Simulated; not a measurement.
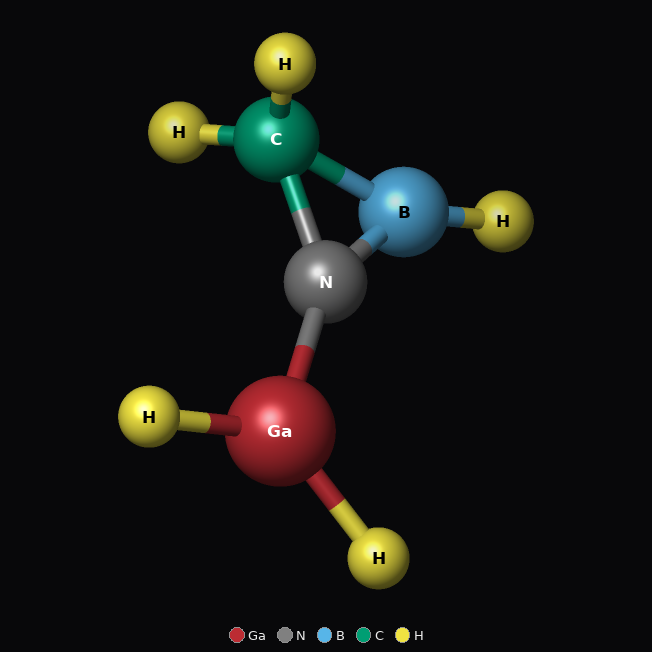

Ball-and-stick drawing of a structure. Every bond is drawn as one stick, whatever its order.

Computed geometry: PBE0-D4/def2-TZVP optimisation.

Description:

The molecule is CH₅BGaN. SMILES: `[GaH2][N]1BC1`. Among its groups: B–H bond. The point group is Cs. Coordination, clear cases only: 1 Ga trigonal planar.

More results for the same structure follow; atom numbers are the same in all pictures, views and colours differ.

## Charges

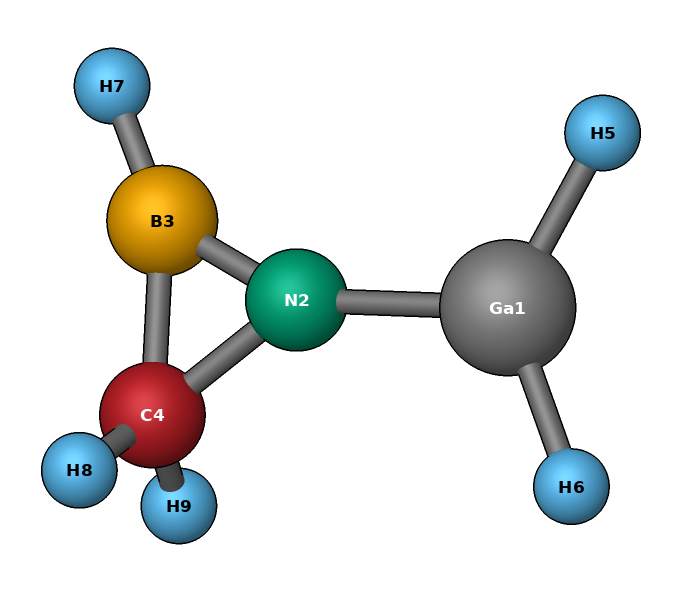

The questions are on Mulliken charges. Properties computed with RKS PBE0-D4/def2-TZVP.

List the Mulliken charges.

| atom | value (e) |
| --- | --- |
| Ga1 | 0.30 |
| N2 | −0.17 |
| B3 | −0.01 |
| C4 | −0.25 |
| H5 | −0.07 |
| H6 | −0.07 |
| H7 | 0.05 |
| H8 | 0.11 |
| H9 | 0.11 |

## Thermal motion

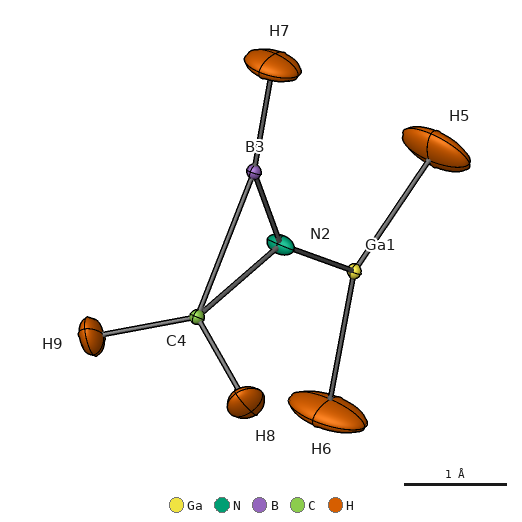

Displacement ellipsoids at the 50 % level, from the internal vibrations of the free molecule (harmonic, no overall translation or rotation; no half-axis is drawn under 0.075 Å). Vibrations computed with RKS PBE0-D4/def2-TZVP. Temperature: 100 K.

List U_eq and the three principal root-mean-square amplitudes for each kind of atom.

| atom | U_eq (Å²) | rms amplitudes (Å) |
| --- | --- | --- |
| Ga1 | 0.00012 | 0.008, 0.009, 0.015 |
| N2 | 0.0050 | 0.033, 0.061, 0.101 |
| B3 | 0.0020 | 0.031, 0.050, 0.052 |
| C4 | 0.0017 | 0.029, 0.031, 0.058 |
| H5 | 0.0348 | 0.091, 0.181, 0.251 |
| H6 | 0.0394 | 0.091, 0.182, 0.277 |
| H7 | 0.0236 | 0.082, 0.167, 0.190 |
| H8, H9 | 0.0166 | 0.076, 0.122, 0.170 |

## Levels of theory compared

Program: an electronic-structure code.

Compare HOMO energy (eV), dipole (D), HOMO–LUMO gap (eV) at these levels: B3LYP-D4/def2-TZVPP; PBE-D4/def2-TZVPP; r2SCAN-D4/def2-TZVPP; ωB97M-V/def2-TZVPP.

```json
{"level": "B3LYP-D4/def2-TZVPP", "HOMO energy (eV)": "−7.34", "dipole (D)": "0.70", "HOMO–LUMO gap (eV)": "5.49"}
{"level": "PBE-D4/def2-TZVPP", "HOMO energy (eV)": "−6.33", "dipole (D)": "0.74", "HOMO–LUMO gap (eV)": "3.91"}
{"level": "r2SCAN-D4/def2-TZVPP", "HOMO energy (eV)": "−6.54", "dipole (D)": "0.68", "HOMO–LUMO gap (eV)": "4.43"}
{"level": "ωB97M-V/def2-TZVPP", "HOMO energy (eV)": "−9.78", "dipole (D)": "0.82", "HOMO–LUMO gap (eV)": "9.90"}
```

Mulliken values depend strongly on the basis set and can even reverse the polarity of a bond.

Wall times with 9 atoms in the input: PBE-D4/def2-TZVPP single point, 3.7 s; B3LYP-D4/def2-TZVPP single point, 7 s; r2SCAN-D4/def2-TZVPP single point, 7.5 s; wB97M-V/def2-TZVPP single point, 18 s; PBE0-D4/def2-TZVP relaxation, 68 s; PBE0-D4/def2-TZVP vibrational analysis, 3.1 min. They ran on 2 threads of Arm Neoverse V1. Launch command: `dft run in.yaml --threads 2 --pin off --events-out ev --progress --plain --max-ram 4352MiB`. Each time covers all that its run computed. The hosts were shared, so the times are rough. The program was a development build.
